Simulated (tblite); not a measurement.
# Geometry relaxation of C₄H₁₂S₄Si

The run: geometry relaxation of C₄H₁₂S₄Si (Si(SMe)4), SMILES CS[Si](SC)(SC)SC. Method and program: GFN2-xTB geometry optimisation, gas phase (tblite 0.8.0).

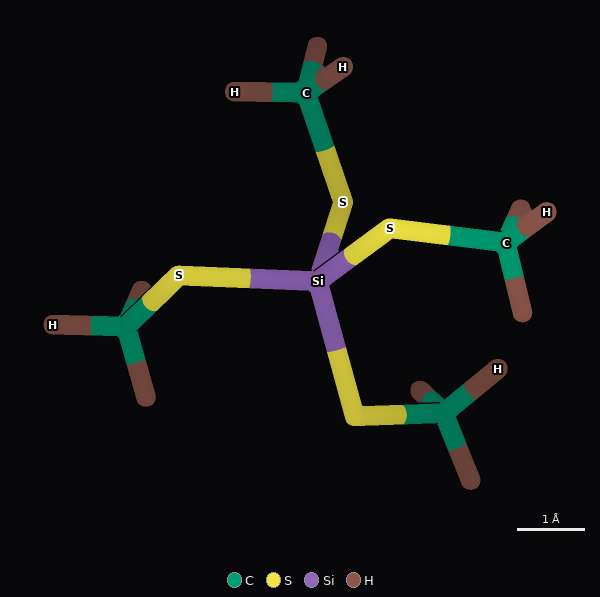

*The starting structure (stick view, seen at a tilt).*

Bond lengths as drawn: C–H 1.08 to 1.10 Å, C–S 1.80 to 1.81 Å and S–Si 2.12 to 2.14 Å.

Input:
```
{"job": {"xc": "GFN2-xTB", "basis": "xTB", "kind": "relax"}, "charge": 0, "multiplicity": 1}
C     -1.179700     0.677500     2.460100
S      0.041500    -0.249100     1.522800
Si    -0.113000     0.495500    -0.454900
S      0.243600     2.610300    -0.449500
C      1.960800     2.747700     0.096500
S      1.286800    -0.439400    -1.753200
C      1.565500    -2.076800    -1.063100
S     -2.096000     0.170300    -1.174000
C     -2.268600    -1.628900    -1.250200
H     -0.972100     1.749900     2.447600
H     -2.195600     0.506500     2.063000
H     -1.177300     0.345400     3.504700
H      2.103700     2.305000     1.086700
H      2.641600     2.274400    -0.630600
H      2.221600     3.817800     0.154400
H      0.621400    -2.620000    -0.917800
H      2.195800    -2.650100    -1.742100
H      2.083100    -2.021900    -0.099500
H     -2.080000    -2.079300    -0.271100
H     -3.292400    -1.872100    -1.538700
H     -1.599500    -2.045800    -1.991400
```

The first line tells a small driver script what to run in tblite; the rest is the geometry in Å.

Launched with:
```bash
OMP_NUM_THREADS=1 python <driver script> task.json out
```

Log:
```
step      E/eV     max force
  0    -801.53783    1.207
  1    -801.62465    0.762
  2    -801.66201    0.318
  3    -801.67314    0.213
  4    -801.67957    0.124
  5    -801.68204    0.124
  6    -801.68643    0.172
  7    -801.69323    0.231
  8    -801.70319    0.254
  9    -801.71326    0.242
 10    -801.72086    0.162
 11    -801.72621    0.167
 12    -801.73095    0.184
 13    -801.73454    0.145
 14    -801.73648    0.094
 15    -801.73759    0.068
 16    -801.73855    0.083
 17    -801.73957    0.094
 18    -801.74052    0.072
 19    -801.74122    0.053
 20    -801.74175    0.049
 21    -801.74235    0.060
 22    -801.74313    0.077
 23    -801.74400    0.076
 24    -801.74471    0.059
 25    -801.74518    0.058
 26    -801.74555    0.051
 27    -801.74608    0.054
 28    -801.74685    0.071
 29    -801.74771    0.068
 30    -801.74846    0.056
 31    -801.74915    0.048
 32    -801.74997    0.066
 33    -801.75088    0.067
 34    -801.75161    0.054
 35    -801.75201    0.037
 36    -801.75201    0.037
 37    -801.75216    0.034
 38    -801.75286    0.052
 39    -801.75301    0.045
 40    -801.75332    0.030
 41    -801.75346    0.027
 42    -801.75371    0.053
 43    -801.75395    0.055
 44    -801.75416    0.034
 45    -801.75431    0.036
 46    -801.75448    0.038
 47    -801.75473    0.060
 48    -801.75506    0.064
 49    -801.75534    0.045
 50    -801.75551    0.036
 51    -801.75563    0.033
 52    -801.75578    0.046
 53    -801.75596    0.045
 54    -801.75615    0.033
 55    -801.75633    0.029
 56    -801.75653    0.041
 57    -801.75680    0.054
 58    -801.75716    0.067
 59    -801.75755    0.067
 60    -801.75788    0.049
 61    -801.75817    0.056
 62    -801.75846    0.043
 63    -801.75873    0.045
 64    -801.75894    0.041
 65    -801.75911    0.038
 66    -801.75926    0.044
 67    -801.75943    0.047
 68    -801.75963    0.041
 69    -801.75983    0.051
 70    -801.76002    0.057
 71    -801.76018    0.041
 72    -801.76031    0.025
 73    -801.76038    0.018
 74    -801.76044    0.020
 75    -801.76050    0.027
 76    -801.76060    0.043
 77    -801.76073    0.051
 78    -801.76086    0.040
 79    -801.76095    0.023
 80    -801.76103    0.035
 81    -801.76112    0.042
 82    -801.76123    0.036
 83    -801.76130    0.025
 84    -801.76134    0.014
 85    -801.76135    0.017
 86    -801.76138    0.022
 87    -801.76141    0.025
 88    -801.76146    0.022
 89    -801.76150    0.014
 90    -801.76152    0.010
 91    -801.76154    0.012
 92    -801.76156    0.014
 93    -801.76158    0.012
 94    -801.76159    0.010
 95    -801.76161    0.012
 96    -801.76163    0.015
 97    -801.76166    0.019
 98    -801.76172    0.024
 99    -801.76178    0.025
100    -801.76184    0.018
101    -801.76189    0.015
102    -801.76193    0.018
103    -801.76197    0.018
104    -801.76200    0.013
105    -801.76202    0.009
106    -801.76203    0.007
107    -801.76204    0.010
108    -801.76205    0.010
109    -801.76207    0.010
110    -801.76208    0.011
111    -801.76210    0.012
112    -801.76213    0.021
113    -801.76216    0.024
114    -801.76220    0.018
115    -801.76222    0.009
116    -801.76223    0.010
117    -801.76225    0.011
118    -801.76226    0.012
119    -801.76228    0.007
120    -801.76229    0.007
121    -801.76230    0.007
122    -801.76231    0.010
123    -801.76232    0.010
124    -801.76234    0.008
125    -801.76235    0.006
126    -801.76236    0.007
127    -801.76237    0.008
128    -801.76238    0.007
129    -801.76239    0.009
130    -801.76240    0.010
131    -801.76241    0.011
132    -801.76243    0.014
133    -801.76246    0.015
134    -801.76250    0.016
135    -801.76253    0.011
136    -801.76255    0.010
137    -801.76256    0.010
138    -801.76256    0.009
139    -801.76257    0.007
140    -801.76257    0.004
141    -801.76258    0.004
142    -801.76258    0.006
143    -801.76259    0.007
144    -801.76259    0.006
145    -801.76260    0.005
146    -801.76261    0.005
147    -801.76261    0.006
148    -801.76261    0.007
149    -801.76262    0.008
150    -801.76263    0.009
151    -801.76264    0.010
152    -801.76265    0.009
153    -801.76266    0.010
154    -801.76268    0.009
155    -801.76270    0.011
156    -801.76272    0.013
157    -801.76275    0.015
158    -801.76277    0.012
159    -801.76278    0.006
160    -801.76279    0.005
161    -801.76280    0.006
162    -801.76280    0.006
163    -801.76281    0.005
164    -801.76281    0.004
```

Trajectory as extended XYZ (Å, eV, eV/Å), 5 of the 12 frames kept, from step=0 to step=164:
```
21
Properties=species:S:1:pos:R:3:forces:R:3 step=0 energy=-801.53783
C    -1.1797    0.6775    2.4601   -1.0210   0.4650   0.3020
S     0.0415   -0.2491    1.5228    0.5010  -0.7310   0.8190
Si   -0.1130    0.4955   -0.4549   -0.0600   0.3200  -0.1800
S     0.2436    2.6103   -0.4495   -0.3070   0.3130  -0.1230
C     1.9608    2.7477    0.0965    0.9070   0.0860   0.0220
S     1.2868   -0.4394   -1.7532    0.5100  -0.0090  -0.4280
C     1.5655   -2.0768   -1.0631   -0.0830  -0.8670   0.6620
S    -2.0960    0.1703   -1.1740   -0.7240   0.4270  -0.1860
C    -2.2686   -1.6289   -1.2502   -0.0430  -0.5870   0.2960
H    -0.9721    1.7499    2.4476    0.0930  -0.1810  -0.1630
H    -2.1956    0.5065    2.0630    0.4990   0.0370   0.0050
H    -1.1773    0.3454    3.5047    0.2590  -0.1110  -0.3790
H     2.1037    2.3050    1.0867   -0.1320   0.0070  -0.2350
H     2.6416    2.2744   -0.6306   -0.3980   0.1030   0.2890
H     2.2216    3.8178    0.1544   -0.3440  -0.4620  -0.0770
H     0.6214   -2.6200   -0.9178    0.2760   0.2710  -0.1100
H     2.1958   -2.6501   -1.7421   -0.1060   0.2500  -0.1170
H     2.0831   -2.0219   -0.0995   -0.1630   0.1870  -0.1850
H    -2.0800   -2.0793   -0.2711    0.0580   0.1530  -0.1390
H    -3.2924   -1.8721   -1.5387    0.1190   0.2990   0.0260
H    -1.5995   -2.0458   -1.9914    0.1600   0.0300  -0.0980
21
Properties=species:S:1:pos:R:3:forces:R:3 step=44 energy=-801.75416
C    -1.1369    0.6326    2.3832   -0.0050   0.0060  -0.0010
S     0.0987   -0.3744    1.5089   -0.0100   0.0080   0.0050
Si   -0.1504    0.5063   -0.4601   -0.0010   0.0170  -0.0260
S     0.1479    2.6316   -0.3783   -0.0010  -0.0220  -0.0040
C     1.9113    2.6650    0.0767    0.0110  -0.0140  -0.0010
S     1.2788   -0.4407   -1.7757   -0.0170  -0.0010   0.0130
C     1.5508   -2.0459   -0.9584   -0.0020   0.0020   0.0070
S    -2.1993    0.2601   -1.0883    0.0150  -0.0160   0.0070
C    -2.2281   -1.5577   -1.2308   -0.0010  -0.0060  -0.0010
H    -0.8667    1.6813    2.3072    0.0000   0.0080   0.0090
H    -2.1150    0.4640    1.9432   -0.0080  -0.0030   0.0050
H    -1.1273    0.3127    3.4195    0.0140  -0.0130  -0.0070
H     2.0514    2.1834    1.0392    0.0010  -0.0140   0.0090
H     2.4893    2.1633   -0.6918    0.0110  -0.0080  -0.0140
H     2.1963    3.7096    0.1387   -0.0170   0.0000  -0.0070
H     0.6173   -2.5928   -0.8898   -0.0030  -0.0010   0.0040
H     2.2517   -2.5886   -1.5840    0.0170   0.0290   0.0000
H     1.9700   -1.8842    0.0286    0.0000   0.0000   0.0070
H    -1.9487   -2.0054   -0.2815    0.0020   0.0000   0.0000
H    -3.2457   -1.8333   -1.4847   -0.0070   0.0120   0.0010
H    -1.5540   -1.8699   -2.0223    0.0010   0.0150  -0.0070
21
Properties=species:S:1:pos:R:3:forces:R:3 step=89 energy=-801.76150
C    -1.1398    0.6350    2.4155    0.0020  -0.0020   0.0020
S     0.0875   -0.3607    1.5190   -0.0020  -0.0010   0.0090
Si   -0.2045    0.5088   -0.4489    0.0020   0.0030  -0.0130
S     0.1490    2.6242   -0.3788    0.0080  -0.0010   0.0070
C     1.9254    2.5852    0.0261    0.0010   0.0030  -0.0020
S     1.1820   -0.4548   -1.7969   -0.0050  -0.0050   0.0110
C     1.5969   -1.9892   -0.9081   -0.0010   0.0010   0.0000
S    -2.2666    0.2671   -1.0225    0.0000   0.0010  -0.0020
C    -2.2596   -1.5384   -1.2717    0.0030  -0.0040  -0.0010
H    -0.8696    1.6849    2.3546   -0.0020  -0.0030   0.0030
H    -2.1222    0.4714    1.9827    0.0010   0.0030   0.0060
H    -1.1168    0.2956    3.4453   -0.0030   0.0040   0.0030
H     2.0771    2.0595    0.9641    0.0000  -0.0020  -0.0070
H     2.4662    2.0994   -0.7798   -0.0010  -0.0020   0.0030
H     2.2428    3.6176    0.1220   -0.0050   0.0040  -0.0030
H     0.7389   -2.6532   -0.8963    0.0090   0.0020  -0.0060
H     2.4136   -2.4420   -1.4609   -0.0110   0.0040   0.0080
H     1.9093   -1.7539    0.1036    0.0080  -0.0020  -0.0090
H    -1.9406   -2.0342   -0.3597   -0.0040  -0.0010   0.0050
H    -3.2782   -1.8222   -1.5116    0.0000   0.0030  -0.0060
H    -1.5997   -1.7833   -2.0981   -0.0010  -0.0020  -0.0050
21
Properties=species:S:1:pos:R:3:forces:R:3 step=119 energy=-801.76228
C    -1.1426    0.6389    2.4409    0.0000   0.0000   0.0020
S     0.0624   -0.3802    1.5403    0.0030  -0.0020  -0.0050
Si   -0.2170    0.4985   -0.4263   -0.0020  -0.0060   0.0020
S     0.1385    2.6132   -0.3405   -0.0010   0.0070  -0.0010
C     1.9275    2.5750    0.0027   -0.0010   0.0010  -0.0020
S     1.1726   -0.4532   -1.7797   -0.0010  -0.0050   0.0040
C     1.6162   -1.9816   -0.8954   -0.0020  -0.0010   0.0040
S    -2.2750    0.2656   -1.0174    0.0020   0.0040   0.0010
C    -2.2694   -1.5350   -1.2986   -0.0010  -0.0020  -0.0020
H    -0.8585    1.6844    2.3698    0.0010   0.0010   0.0000
H    -2.1319    0.4868    2.0199    0.0020  -0.0030  -0.0030
H    -1.1149    0.3076    3.4733    0.0010  -0.0020   0.0030
H     2.1117    2.0454    0.9325    0.0020   0.0030  -0.0020
H     2.4402    2.0927   -0.8233    0.0030   0.0020   0.0020
H     2.2451    3.6081    0.0912    0.0020  -0.0020   0.0000
H     0.7693   -2.6593   -0.8814   -0.0020   0.0010   0.0010
H     2.4369   -2.4209   -1.4527   -0.0050   0.0040  -0.0010
H     1.9309   -1.7442    0.1148   -0.0010   0.0040   0.0010
H    -1.9835   -2.0495   -0.3860    0.0010   0.0020   0.0020
H    -3.2818   -1.8059   -1.5763   -0.0020  -0.0050  -0.0050
H    -1.5855   -1.7697   -2.1083    0.0010  -0.0010  -0.0030
21
Properties=species:S:1:pos:R:3:forces:R:3 step=164 energy=-801.76281
C    -1.1349    0.6234    2.4664   -0.0020   0.0020   0.0000
S     0.0733   -0.3814    1.5546    0.0010   0.0020   0.0000
Si   -0.2235    0.4967   -0.4093    0.0000  -0.0020   0.0030
S     0.1321    2.6126   -0.3355    0.0010   0.0000   0.0020
C     1.9274    2.5838   -0.0253   -0.0010  -0.0020  -0.0010
S     1.1504   -0.4703   -1.7674    0.0030   0.0010  -0.0020
C     1.6089   -1.9823   -0.8634   -0.0020   0.0020   0.0000
S    -2.2831    0.2650   -0.9964    0.0030  -0.0010   0.0020
C    -2.2658   -1.5254   -1.3362   -0.0010  -0.0010   0.0000
H    -0.8566    1.6710    2.4041    0.0030   0.0010  -0.0020
H    -2.1239    0.4696    2.0455   -0.0010  -0.0020  -0.0020
H    -1.1037    0.2832    3.4958    0.0010  -0.0010   0.0000
H     2.1321    2.0582    0.9024   -0.0020   0.0020   0.0000
H     2.4275    2.1017   -0.8592    0.0000   0.0000   0.0000
H     2.2412    3.6188    0.0541    0.0010  -0.0030   0.0000
H     0.7545   -2.6472   -0.7961   -0.0020   0.0030   0.0010
H     2.3991   -2.4470   -1.4436    0.0000   0.0020   0.0020
H     1.9688   -1.7235    0.1263    0.0010   0.0000  -0.0010
H    -2.0104   -2.0682   -0.4309   -0.0020  -0.0010  -0.0010
H    -3.2678   -1.7877   -1.6572    0.0000  -0.0020   0.0010
H    -1.5542   -1.7341   -2.1292   -0.0020   0.0010  -0.0010
```

Results in brief:

- outcome: converged
- total energy: −801.7628 eV
- hardware: 1 CPU thread, shared host
- wall time: 1.8 s
- peak memory: 0.19 GiB

Hardware used: one thread of Arm Neoverse V2. The machine was shared with other jobs.
